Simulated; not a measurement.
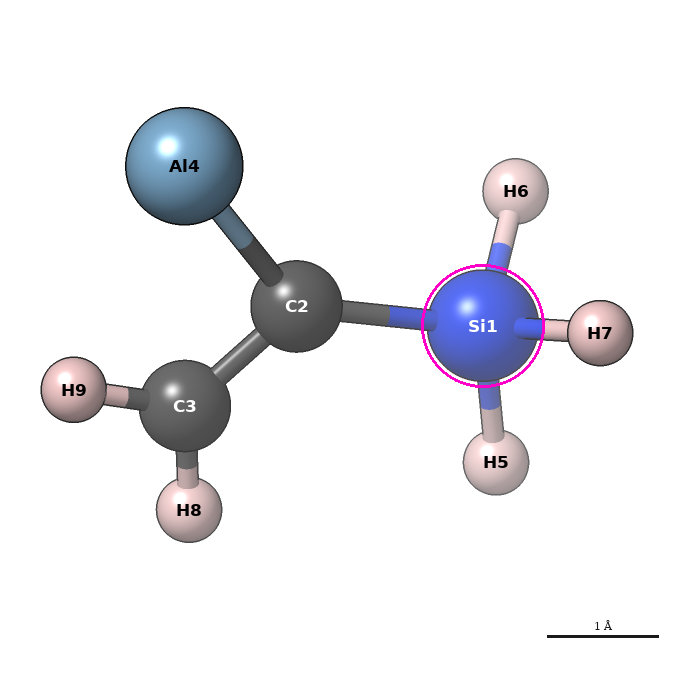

Orthographic view. Distant atoms are faded towards the background colour. The geometry was computed by an optimisation with PBE-D4/def2-SVP. No frequency run is at hand to confirm it as a minimum.

### Name the neighbours of the circled atom.

The circled atom is Si1; it is bonded to C2, H5, H6, H7.

### Which atom is nearest the viewer?

Al4, 1.5 Å in front of the mean position.

### Of Si1 and H7, which is nearer the viewer?

H7; the bond to Si1 points away from the viewer, so it looks shorter than its 1.51 Å.

### What is the shortest path along bonds from the circled atom to H9?

Si1–C2–C3–H9, 3 bonds; through space the two are 3.90 Å apart.

Cost: the calculation behind this (9 atoms in its input) took 22 s on 2 threads of Intel Xeon Platinum 8259CL. The host was shared, and the program was a development build.
